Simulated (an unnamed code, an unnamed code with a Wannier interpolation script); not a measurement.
# G0W0 band structure of SnS2 (1T monolayer)

G0W0 gives levels on a mesh alone; what do the bands of SnS2 (1T monolayer) look like between the points?

Method: PBE, Wannier functions and G0W0, plane waves, PAW, in the unnamed code.

### Step 1. Set-up

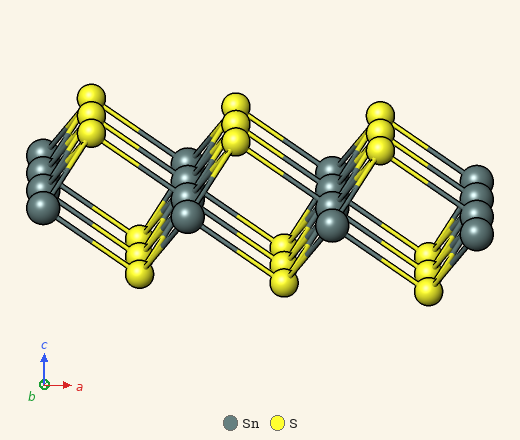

The cell as given, nearly edge on (tin teal, sulfur yellow). 3×3×1 cells are drawn. Some periodic images of atoms are drawn too.

The cell holds 3 atoms: 1 Sn and 2 S. Cell: a = 3.705 Å, b = 3.705 Å, c = 29.100 Å, α = 90.0°, β = 90.0°, γ = 120.0°. Vacuum lies along c.

The structure was relaxed with PBE. The structure was generated from a model, not taken from a measurement. The runs that relaxed it are not among those shown. The default PAW set here is soft_2. Its files were made with PBE. The Coulomb interaction is cut off across the vacuum.

### Step 2. PBE bands

Levels along a band path, at the cheap level, show where the edges lie and whether the meshes to come will hold them.

This step: DFT, PBE, plane waves, PAW.

File input.yaml:

```yaml
crystal:
  lattice:
    - [3.7045656243, 0.0, 0.0]
    - [-1.8522828121, 3.2082479406, 0.0]
    - [0.0, 0.0, 29.1]
  atoms:
    - { symbol: Sn, position: [0.0, 0.0, 0.5] }
    - { symbol: S, position: [0.3333333333, 0.6666666667, 0.550736403] }
    - { symbol: S, position: [0.6666666667, 0.3333333333, 0.449263597] }
  periodic: [true, true, false]
kpoints:
  mp_grid: { grid: [12, 12, 1] }
  band_path:
    path:
      - [0, 0, 0]
      - [0.5, 0, 0]
      - [0.3333333333333, 0.3333333333333, 0]
      - [0, 0, 0]
    npoints: 10
hamiltonian:
  xc: pbe
scf:
  occupations: { method: fermi_dirac, width: 0.02 }
  n_extra_bands: 169
output:
  eigenvalues: true
  forces: true
  stress: true
  fatbands: true
  write_density: true
  write_potential: true
  elf: true
  volumetric_format: npy
```

Command:

```bash
> dft run input.yaml --threads 12 --pin off --max-ram 27648MiB --backend cpu --events-out ev --progress --plain --runs-dir out
```

Numbers of over 12 decimals in the logs are rounded to 6 here.

Output:

```text
scf.n_extra_bands = 169 over 13 filled bands (N_el = 26.0): the run solves 182 bands
Engine: dft, x86_64-unknown-linux-gnu
Pseudopotentials: kind: paw
Pseudopotential: Sn, paw, valence charge 14, recommended cutoff 420 eV (normal), Sn.paw
Pseudopotential: S, paw, valence charge 6, recommended cutoff 420 eV (normal), S.paw
Functional definition: PBE
  parameter kappa = 0.804
  parameter beta = 0.066725
  exchange = pbe_x(kappa = kappa, mu = beta*pi^2/3)
  correlation = pbe_c(beta = beta)
Crystal: 3 atoms, lattice volume = 345.858 Å³
Basis set: ecut = 420 eV, 6793 PW (Γ), exchange–correlation on 50×50×400 points (8 copies of the dense FFT grid, shifted against one another)
Bands: 182, of which v1, the nominal top of the filled ones, is band 13 counted from 1 (12 counted from 0)
Symmetry: 12 space group operations
Space group: P-3m1 (ITA 164), of the structure as read, at distance tolerance 7.0e-5 Å
k-points: 19 of 144
Non-local potential: Sn, projectors of the file, l = 0: 2, l = 1: 2, l = 2: 2, l = 3: 2
Non-local potential: S, projectors of the file, l = 0: 2, l = 1: 2, l = 2: 2
PAW form: soft (Blöchl's): semilocal exchange-correlation on the pseudo side does not see the compensation charge
PAW one-centre angular grid: Sn, 590 points (default); XC on 64 Gauss nodes
PAW one-centre angular grid: S, 110 points (default); XC on 64 Gauss nodes
Initial density: superposition of atomic densities (neutral atoms: chi_scale 0, normalization atom), corrected by the library's trained network
Initial wavefunctions: pseudopotential atomic-orbital guess
Functional: x = pbe(κ = 0.804, μ = 0.219515), c = pbe(β = 0.066725)
SCF iter   1: F=—  HF=-7829.478750 eV  |F-HF|=—  |Δ(HF+E_count)|=         —  Δρ=7.41e-4  dr2=4.90e-3  ethr=1.77e-3  ⟨swp⟩=6.3  Hψ=18720  notcnv=0  defer=2708
preconditioner: auto → none  [insulator: Δε(μ)=1.566 eV  Ē_g=37.476 eV  σ=0.020 eV  W_gap=1.00  n_scr=16 (ndim 8)  ℏωp=10.2 eV  f_vac=0.768  D(μ)=0.00/eV (n_scr^D=0)  ε∞_Penn≈1.1]
SCF iter   2: F=—  HF=-7829.477402 eV  |F-HF|=—  |Δ(HF+E_count)|=   1.35e-3  Δρ=5.19e-4  dr2=2.52e-3  ethr=1.88e-5  ⟨swp⟩=2.2  Hψ=4254  notcnv=0  defer=3100
SCF iter   3: F=—  HF=-7829.477200 eV  |F-HF|=—  |Δ(HF+E_count)|=   2.02e-4  Δρ=2.19e-4  dr2=2.57e-4  ethr=9.70e-6  ⟨swp⟩=2.7  Hψ=609  notcnv=0  defer=3100
SCF iter   4: F=—  HF=-7829.477615 eV  |F-HF|=—  |Δ(HF+E_count)|=   4.16e-4  Δρ=9.07e-5  dr2=3.31e-5  ethr=9.88e-7  ⟨swp⟩=3.7  Hψ=804  notcnv=0  defer=3100
SCF iter   5: F=—  HF=-7829.477882 eV  |F-HF|=—  |Δ(HF+E_count)|=   2.67e-4  Δρ=2.10e-5  dr2=2.40e-6  ethr=1.27e-7  ⟨swp⟩=2.8  Hψ=822  notcnv=0  defer=3100
SCF iter   6: F=-7829.477903 eV  HF=-7829.477903 eV  |F-HF|=6.47e-8  |Δ(HF+E_count)|=   2.07e-5  Δρ=2.66e-6  dr2=2.49e-8  ethr=3.85e-10  ⟨swp⟩=35.6  Hψ=53414  notcnv=0
SCF 1 converged in 6 iterations: F = -7829.477903 eV  dr2 = 2.49e-8
[...]
NSCF: frozen V_eff on 31 k-points
SCF converged after 6 iterations
Free energy (F): -7829.477903 eV
Harris-Foulkes:  -7829.477903 eV  (|F-HF|=6.47e-8)
Internal energy: -7829.477903 eV  (E = F + TS)
E sigma→0 (E₀):  -7829.477903 eV
Fermi energy:    -6.038554 eV
--- Per-component energies (eV) ---
  E_band       = -458.851356
  E_kinetic    = 399.056052
  E_local      = -31890.975701  (includes V_loc(G=0)·N_el)
  E_nonlocal   = 26.835669
  E_hartree    = 15824.399456
  E_xc         = -574.006429
  E_vxc        = -267.771578  (∫ρ·V_xc dr)
  E_paw        = -5343.128170  (= ΣΔE_a)
  E_vpaw       = -374.811855  (= ΣTr[D̂ρ^β])
  E_aug_tail   = 0.000003  (compensation charges beyond the density's cutoff)
  E_ewald      = 13728.341218
  E_smearing   = -0.000000  (= −TS)
  E_closure    = 0.000000  (closes the sum)
  Σ components = -7829.477903   (vs F -7829.477903, Δ=0.00e0)
--- Forces (eV/Å), atoms counted from 1 ---
  atom   1  Sn     0.00000000     0.00000000     0.00000000
  atom   2  S     -0.00000000     0.00000000     0.00906312
  atom   3  S      0.00000000     0.00000000    -0.00906312
  max |Σ_I F_I| component: 2.78e-17 eV/Å
--- 2D stress c σ (N/m, compression-positive) ---
       -0.061917      -0.000000      -0.000000
       -0.000000      -0.061917       0.000000
        0.000000       0.000000       0.000000
  P = ½ c Tr σ = -0.0619 N/m
--- Band table (eV; the first three rows and the last of 19) ---
  k-point 0: bands = [... 9 lower, -7.3083, -7.3083, -6.9399, -6.9399, -4.5277, -3.0480, -1.4395 (-1.4395°), -1.4395 (-1.4395°), ... 165 higher]
  k-point 1: bands = [... 9 lower, -7.5331, -7.5236, -7.2152, -6.8650, -4.2301, -2.6588, -1.5686 (-1.5686°), -1.2725 (-1.2725°), ... 165 higher]
  k-point 2: bands = [... 9 lower, -7.9438, -7.8557, -7.4436, -6.8372, -3.9861, -2.2054, -1.2229 (-1.2229°), -0.8719 (-0.8719°), ... 165 higher]
  k-point 18: bands = [... 9 lower, -10.2503, -9.8303, -7.3902, -7.3902, -4.1698, -0.6337, -0.6337, 0.6319, ... 165 higher]
  ° read free of the cell's end (the report's vacuum.weakly_bound_levels)
```

Wall time 12 s (12 threads of Intel Xeon 6975P-C (Granite Rapids), shared host); peak memory 3.3 GiB.

Numbers from this step:

```
filled bands         : 13
gap                  : 1.576 eV
valence top at       : k = (0.150, 0.000, 0.000)
conduction bottom at : M
least direct gap     : 1.808 eV
```

The gap is indirect, with the least direct gap 0.23 eV higher.

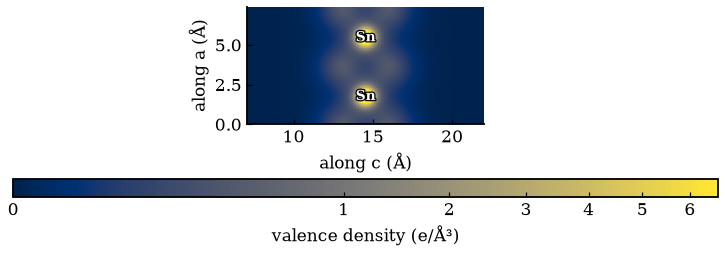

Valence density in the ca plane at fractional y = 0.000, with atoms of Sn within 0.2 Å of it. It is the smooth field of the valence electrons, not physical close to the nuclei. The map starts off the cell's origin, so that atoms lie inside it. The colour scale is stretched toward low values. The far vacuum is left out of the map.

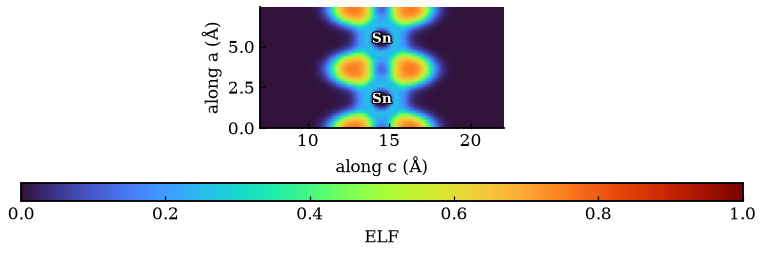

ELF in the ca plane at fractional y = 0.000, with atoms of Sn within 0.2 Å of it. It is the smooth field of the valence electrons, not physical close to the nuclei. The map starts off the cell's origin, so that atoms lie inside it. The far vacuum is left out of the map.

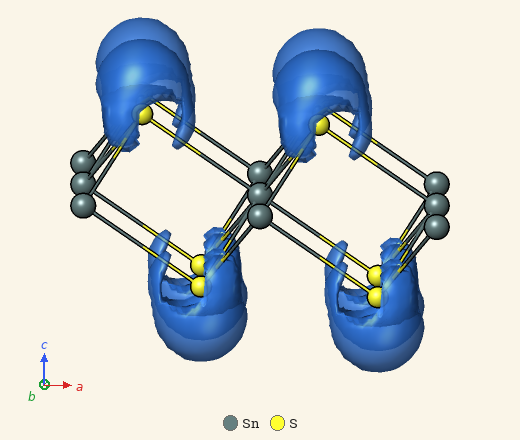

Surface of ELF = 0.85. 2×2×1 cells are drawn.

### Step 3. Wannier functions (S:3p Sn:5p) on 24×24×1

Localised functions give a small Hamiltonian that interpolates between mesh points at no cost.

This step: maximally localised Wannier functions, PBE, plane waves, PAW.

input.yaml, the sections that differ from step 2:

```yaml
kpoints:
  mp_grid: { grid: [12, 12, 1] }
scf:
  occupations: { method: fixed }
  n_extra_bands: 169
output:
  wannier:
    kmesh: [24, 24, 1]
    projections: [{ species: S, l: p, shell: 3 }, { species: Sn, l: p, shell: 5 }]
    minimise: true
    write_hr: true
    seedname: w
    conv_tol: 1.0e-07
    max_iter: 4000
    disentanglement:
      window: [-11.13, 1.63]
      frozen_window: [-11.13, -2.26]
      conv_tol: 1.0e-08
# crystal, hamiltonian: as in step 2
```

Output:

```text
[...]
Crystal: 3 atoms, lattice volume = 345.858 Å³
Basis set: ecut = 420 eV, 6793 PW (Γ)
Bands: 182, of which v1, the nominal top of the filled ones, is band 13 counted from 1 (12 counted from 0)
Symmetry: 12 space group operations
[...]
k-points: 19 of 144
[...]
SCF iter   1: F=—  HF=-7829.478849 eV  |F-HF|=—  |Δ(HF+E_count)|=         —  Δρ=7.39e-4  dr2=4.85e-3  ethr=1.77e-3  ⟨swp⟩=5.0  Hψ=12499  notcnv=0  defer=3156
[...]
SCF iter   6: F=-7829.477931 eV  HF=-7829.477931 eV  |F-HF|=6.15e-8  |Δ(HF+E_count)|=   1.72e-5  Δρ=2.46e-6  dr2=2.00e-8  ethr=3.85e-10  ⟨swp⟩=25.8  Hψ=54965  notcnv=0
SCF 1 converged in 6 iterations: F = -7829.477931 eV  dr2 = 2.00e-8
[...]
NSCF: frozen V_eff on 64 k-points
the Wannier pass solved 64 of the 576 points of its mesh, and has the states at the others by symmetry: states obtained by the crystal's operations at points that were solved too leave a residual of 6.68e-13 eV (read by the count's bands and the next), within 1.11e-5 eV
SCF converged after 6 iterations
Free energy (F): -7829.477931 eV
[...]
Internal energy: -7829.477931 eV  (E = F + TS)
E sigma→0 (E₀):  -7829.477931 eV
Fermi energy:    -6.837181 eV
[...]
--- Band table (eV; the first three rows and the last of 19) ---
  k-point 0: bands = [... 9 lower, -7.3083, -7.3083, -6.9399, -6.9399, -4.5276, -3.0479, -1.4395 (-1.4395°), -1.4395 (-1.4395°), ... 165 higher]
  k-point 1: bands = [... 9 lower, -7.5331, -7.5236, -7.2152, -6.8650, -4.2300, -2.6588, -1.5684 (-1.5684°), -1.2725 (-1.2725°), ... 165 higher]
  k-point 2: bands = [... 9 lower, -7.9438, -7.8557, -7.4436, -6.8372, -3.9861, -2.2053, -1.2226 (-1.2226°), -0.8719 (-0.8719°), ... 165 higher]
  k-point 18: bands = [... 9 lower, -10.2502, -9.8302, -7.3902, -7.3902, -4.1698, -0.6336, -0.6336, 0.6319, ... 165 higher]
  ° read free of the cell's end (the report's vacuum.weakly_bound_levels)
Wannier search: line search 1 of at most 4000: gauge-dependent spread (as the search counts it) 1.1236150 Å², largest recent change 9.7e-1 Å² and fall left 1.3e-4 Å² against conv_tol 1.0e-7 Å², 0 stops escaped
```

It took 42 s on 12 threads; peak memory 12 GiB.

w.win, one line in 2:

```text
! dft wannier90 interface
! states of the run's bands (counted from 1): 1-22
num_wann  = 9
conv_tol = 1e-7
dis_win_min = -11.13
dis_froz_min = -11.13
dis_num_iter = 10000
guiding_centres = true
write_hr = true
begin unit_cell_cart
       3.7045656242824725  -2.8867443617095885e-11                      0.0
                      0.0                      0.0                     29.1

Sn                       0.0                      0.0                      0.5
S         0.6666666666666666       0.3333333333333333              0.449263597
```

Numbers from this step:

| Property | Result |
| --- | --- |
| gauge-invariant spread | 26.35 Å² |
| diagonal spread | 0.06557 Å² |
| off-diagonal spread | 1.055 Å² |
| total spread | 27.47 Å² |
| least projectability | 0.2486 |
| localisation steps | 50 |
| disentanglement steps | 226 |
| r.m.s. interpolation error | 3.39e-5 eV |
| r.m.s. error near the gap | 3.79e-5 eV |

Near the gap the model misses directly solved bands by 0.0 meV r.m.s. and by 0 meV at most in the window tested. This tests the starting bands, not the corrections carried with them.

Wannier functions, by row:

| function | x (Å) | y (Å) | z (Å) | spread (Å²) | nearest atom | distance (Å) |
| --- | --- | --- | --- | --- | --- | --- |
| 1 | -0.013 | 2.131 | 16.04 | 2.53 | S2 | 0.02 |
| 2 | 0.017 | 2.125 | 16 | 2.48 | S2 | 0.03 |
| 3 | -0.004 | 2.16 | 16 | 2.48 | S2 | 0.03 |
| 4 | 1.839 | 1.077 | 13.06 | 2.53 | S3 | 0.02 |
| 5 | 1.869 | 1.083 | 13.1 | 2.48 | S3 | 0.03 |
| 6 | 1.849 | 1.048 | 13.1 | 2.48 | S3 | 0.03 |
| 7 | 0 | 0 | 14.55 | 4.027 | Sn1 | 0 |
| 8 | 0 | 0 | 14.55 | 4.231 | Sn1 | 0 |
| 9 | 0 | 0 | 14.55 | 4.231 | Sn1 | 0 |

Frozen up to 4.58 eV; above it the model need not follow the bands. Electronic bands along the path, in eV, zero at the valence-band top:

| point | band 10 | band 11 | band 12 | band 13 | band 14 | band 15 | band 16 | band 17 |
| --- | --- | --- | --- | --- | --- | --- | --- | --- |
| Γ | -0.47 | -0.47 | -0.11 | -0.11 | 2.31 | 3.79 | 5.40 | 5.40 |
| M | -2.17 | -1.90 | -0.42 | -0.23 | 1.58 | 4.79 | 6.45 | 6.64 |
| K | -3.42 | -3.00 | -0.56 | -0.56 | 2.66 | 6.20 | 6.20 | 7.47 |
| Γ | -0.47 | -0.47 | -0.11 | -0.11 | 2.31 | 3.79 | 5.40 | 5.40 |

The same for Kohn-Sham, solved directly:

| point | band 10 | band 11 | band 12 | band 13 | band 14 | band 15 | band 16 | band 17 |
| --- | --- | --- | --- | --- | --- | --- | --- | --- |
| Γ | -0.47 | -0.47 | -0.11 | -0.11 | 2.31 | 3.79 | 5.40 | 5.40 |
| M | -2.17 | -1.90 | -0.42 | -0.23 | 1.58 | 4.79 | 6.42 | 6.45 |
| K | -3.42 | -3.00 | -0.56 | -0.56 | 2.66 | 6.20 | 6.20 | 7.47 |
| Γ | -0.47 | -0.47 | -0.11 | -0.11 | 2.31 | 3.79 | 5.40 | 5.40 |

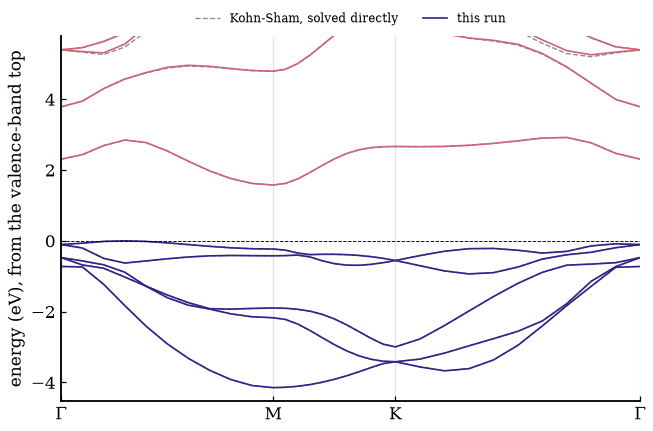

Electronic bands along the path; lines of filled and empty bands in two colours; dashed: Kohn-Sham, solved directly.

### Step 4. G0W0 at every point of the mesh: 12×12×1 mesh, 561 empty bands, screening to 80 eV

G0W0 replaces the xc potential by the self-energy, built once from these orbitals. Only a window of levels is corrected, while the sums run over the empty bands that the input names.

This step: G0W0 on PBE, plane waves, PAW.

input.yaml, the sections that differ from step 3:

```yaml
scf:
  occupations: { method: fixed }
gw:
  n_empty_bands: 561
  ecut_chi: 80.0
  qp_bands: [v5, c2]
  screening: { model: contour_deformation }
# crystal, kpoints, hamiltonian: as in step 3
# output: removed
```

Output:

```text
[...]
Crystal: 3 atoms, lattice volume = 345.858 Å³
Basis set: ecut = 420 eV, 6793 PW (Γ)
Bands: 17, of which v1, the nominal top of the filled ones, is band 13 counted from 1 (12 counted from 0)
Symmetry: 12 space group operations
[...]
k-points: 19 of 144
[...]
SCF iter   1: F=—  HF=-7829.477669 eV  |F-HF|=—  |Δ(HF+E_count)|=         —  Δρ=8.00e-4  dr2=4.98e-3  ethr=1.77e-3  ⟨swp⟩=8.1  Hψ=2036  notcnv=0  defer=37
[...]
SCF iter   7: F=-7829.477931 eV  HF=-7829.477931 eV  |F-HF|=8.32e-9  |Δ(HF+E_count)|=   3.01e-7  Δρ=2.07e-6  dr2=1.55e-8  ethr=3.85e-10  ⟨swp⟩=15.4  Hψ=2342  notcnv=0
SCF 1 converged in 7 iterations: F = -7829.477931 eV  dr2 = 1.55e-8
[...]
G₀W₀ screening: q 1/19
[... further progress lines ...]
SCF converged after 7 iterations
Free energy (F): -7829.477931 eV
[...]
Internal energy: -7829.477931 eV  (E = F + TS)
E sigma→0 (E₀):  -7829.477931 eV
Fermi energy:    -6.837654 eV
[...]
--- Band table (eV; the first three rows and the last of 19) ---
  k-point 0: bands = [... 9 lower, -7.3088, -7.3088, -6.9403, -6.9403, -4.5281, -3.0483, -1.4400, -1.4400]
  k-point 1: bands = [... 9 lower, -7.5335, -7.5240, -7.2157, -6.8654, -4.2305, -2.6592, -1.5689, -1.2729]
  k-point 2: bands = [... 9 lower, -7.9443, -7.8562, -7.4440, -6.8377, -3.9865, -2.2057, -1.2231, -0.8723]
  k-point 18: bands = [... 9 lower, -10.2507, -9.8307, -7.3906, -7.3906, -4.1703, -0.6341, -0.6341, 0.6314]
--- G₀W₀: contour deformation, 6 samples at zero and on the imaginary axis and 4 off it, 144 q-points, 561 empty bands' worth ---
  eigenvalues of the whole cell's RPA ε∞ on this k-mesh (on a slab, of 1 + 4πα/V) = 1.1568, 2.3709, 2.3709; static W/v taken at q = 0 is 0.648560
  bands read: the sum over 574 bands ends inside a degenerate multiplet in 1 slot, whose members it reads at an even weight; the widest, k=18: bands 574 to 575 (counted from 1) at 1/2 each
  `?` marks the rows in doubt; gw_qp.tsv's column doubts and the gw_qp event give each row's grounds
    ik  band        ε_KS         Σx   Σc(E_QP)       V_xc       Z   E_QP_lin       E_QP  E_QP is
     0     9     -7.5601   -17.2642     2.4489   -14.0363  0.7138    -8.3611    -8.3390  root
     0    10     -7.3088   -17.9084     1.9164   -15.3636  0.7294    -7.9475    -7.9372  root
     0    11     -7.3088   -17.9084     1.9164   -15.3636  0.7294    -7.9475    -7.9372  root
     0    12     -6.9403   -18.1272     1.7272   -15.8195  0.7288    -7.5293    -7.5207  root
     0    13     -6.9403   -18.1272     1.7272   -15.8195  0.7288    -7.5293    -7.5207  root
     0    14     -4.5281   -11.4153    -2.8866   -15.0163  0.7756    -3.8059    -3.8137  root
     0    15     -3.0483    -7.9824    -3.6277   -12.2393  0.7870    -2.4121    -2.4191  root
     1     9     -7.8730   -17.5467     2.0753   -14.8163  0.7180    -8.5444    -8.5280  root
     1    10     -7.5335   -17.8401     1.9728   -15.2321  0.7251    -8.1809    -8.1687  root
     1    11     -7.5240   -17.3348     2.4161   -14.1478  0.7148    -8.3161    -8.2949  root
     1    12     -7.2157   -17.7919     1.7868   -15.3960  0.7269    -7.8350    -7.8247  root
     1    13     -6.8654   -18.1222     1.7264   -15.8133  0.7300    -7.4561    -7.4478  root
     1    14     -4.2305   -11.8027    -2.9600   -15.5217  0.7659    -3.4609    -3.4715  root
     1    15     -2.6592    -8.2377    -3.7075   -12.6014  0.7785    -1.9940    -2.0031  root
[...]
4     9    -10.3867   -17.2394     3.0652   -13.3595  0.6856   -11.0053   -11.2014  root ?
[...]
5     9    -10.8208   -17.1725     3.2612   -13.1168  0.9045   -11.7687   -11.6154  root ?
[...]
6     9    -10.9822   -17.1140     3.3370   -12.9890  0.8307   -11.8981   -11.7702  root ?
[...]
9     9    -10.0722   -17.2087     3.0673   -13.4713  0.6240   -10.6535   -10.7422  root ?
[...]
11     9    -10.8851   -17.1357     3.2954   -13.0502  0.8678   -11.8195   -11.6752  root ?
[...]
13     9    -10.3380   -17.1090     3.0339   -13.2918  0.6720   -10.9624   -11.1214  root ?
[...]
14     9    -10.6532   -17.1341     3.1840   -13.1522  0.9029   -11.5556   -11.4511  root ?
[...]
15     9    -10.7476   -17.1513     3.2420   -13.1172  0.8962   -11.6680   -11.5398  root ?
[...]
16    10     -9.9056   -17.3755     3.1254   -13.6664  0.6454   -10.5095   -10.4893  root ?
[...]
17    10    -10.1020   -17.2534     3.0730   -13.4980  0.6319   -10.6873   -10.7845  root ?
[...]
18     9    -10.2507   -17.2764     3.0904   -13.4329  0.6378   -10.8307   -11.0039  root ?
    18    10    -10.2507   -17.2764     3.0904   -13.4329  0.6378   -10.8307   -11.0039  root ?
    18    11     -9.8307   -17.1108     2.9341   -13.4866  0.6638   -10.5026   -10.5208  root
    18    12     -7.3906   -17.6943     2.2285   -14.7554  0.7154    -8.1181    -8.1010  root
    18    13     -7.3906   -17.6943     2.2285   -14.7554  0.7154    -8.1181    -8.1010  root
    18    14     -4.1703   -11.1943    -3.2450   -15.2750  0.7474    -3.3173    -3.3345  root
    18    15     -0.6341    -7.7872    -4.0898   -12.6598  0.7830     0.1907     0.1487  root
```

Run time: 8.7 min. Hardware: 12 threads; peak memory 8.7 GiB.

This step gave:

- bands summed: 574
- plane waves in the screening matrix: 589
- q-points in the mesh: 144
- G0W0 gap on the mesh: 2.877 eV
- k of the valence top: 0, 0.1667, 0
- k of the conduction bottom: 0, -0.5, 0
- starting gap on the mesh: 1.578 eV
- Z at the valence top: 0.7298
- Z at the conduction bottom: 0.7669
- least direct G0W0 gap on the computed points: 3.142 eV

The gap on the mesh goes from 1.58 eV to 2.88 eV, a correction of +1.30 eV. Between the two edge states, bare exchange in place of the xc potential would open the gap by 5.90 eV, and correlation takes back 4.60 eV.

(Part 1 of 2 ends here.)

[Paths, hosts, dates, memory and timing lines, banners, echoed tables and standing remarks are left out of the program output.]

[Logs are printed without paths, hosts, clocks, repeated set-up lines and the standing remarks that a program may print on its own settings, such as how far it seeks lower states.]

[Runs of the session that timed out or met a known fault of the program may be left out.]

[Hosts, paths, dates, database ids (printed as entryN), source tags and the programs' standing remarks are cut or masked in the printed files.]
